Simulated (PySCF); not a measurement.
## Run report: N$_{2}$H$_{2}$, frequency calculation

The run: frequency calculation of N$_{2}$H$_{2}$ ((E)-diazene). Method and program: PBE0/pcSseg-2 displacements along normal modes, gas phase (PySCF 2.14.0).

The input sets isotopic masses.

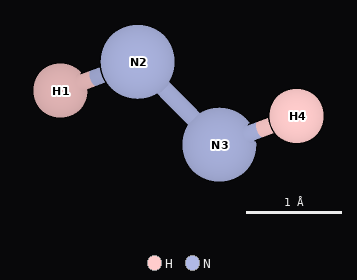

Fig. 1: The input geometry (ball-and-stick view, seen at a tilt; atoms are numbered from 1 in the order of the input).

The input:
```
{"job": {"xc": "PBE0", "basis": "pcSseg-2", "grid": 2, "temperatures": [200, 1000], "kind": "vib", "mass_numbers": [2, 15, 14, 1]}, "charge": 0, "multiplicity": 1}
H      1.345935     0.080346     0.453262
N      0.477868    -0.298868     0.861168
N     -0.457400     0.308414     0.340918
H     -1.325466    -0.070800     0.748824
```

The first line tells a small driver script what to run in PySCF; the rest is the geometry in Å.

Launched with:
```bash
OMP_NUM_THREADS=1 python <driver script> task.json out
```

Output:
```
mode    cm-1    km/mol   phi_rrr   E(+)/cm-1  E(-)/cm-1
  1   1074.62    42.35     -93.8     190.46     197.25
  2   1186.51    71.36      -0.4     214.49     214.50
  3   1512.46    24.19     186.0     279.62     266.12
  4   1659.27     0.16    -571.0     279.06     320.15
  5   2393.89     6.23   -1457.2     382.60     487.21
  6   3288.52    13.03    2352.1     683.86     515.19
```

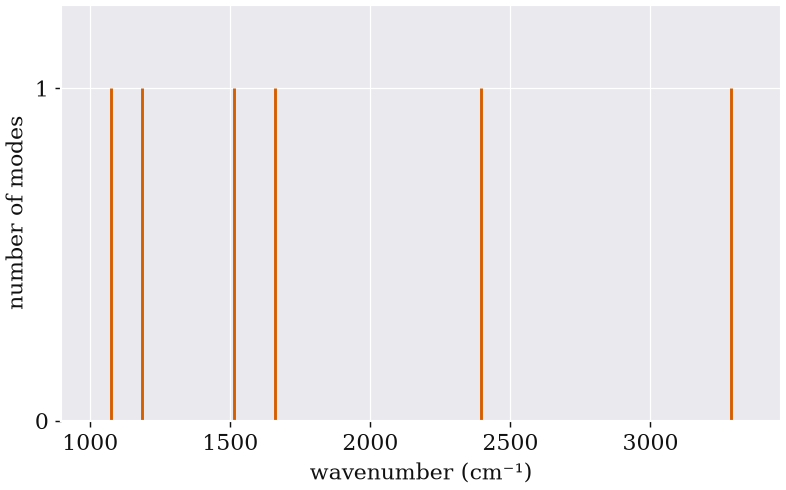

Fig. 2: Harmonic vibrational wavenumbers from the force constants; neighbouring modes closer than 10 cm⁻¹ are counted in one stick. 6 modes from 1075 to 3289 cm⁻¹, none imaginary.

Results in brief:

| quantity | value |
| --- | --- |
| outcome | converged |
| wavenumbers, lowest and highest | 1075 and 3289 cm⁻¹ |
| hardware | 1 CPU thread, shared host |
| wall time | 22 s |
| peak memory | 0.46 GiB |

Hardware used: one thread of Arm Neoverse V2. The machine was shared with other jobs.
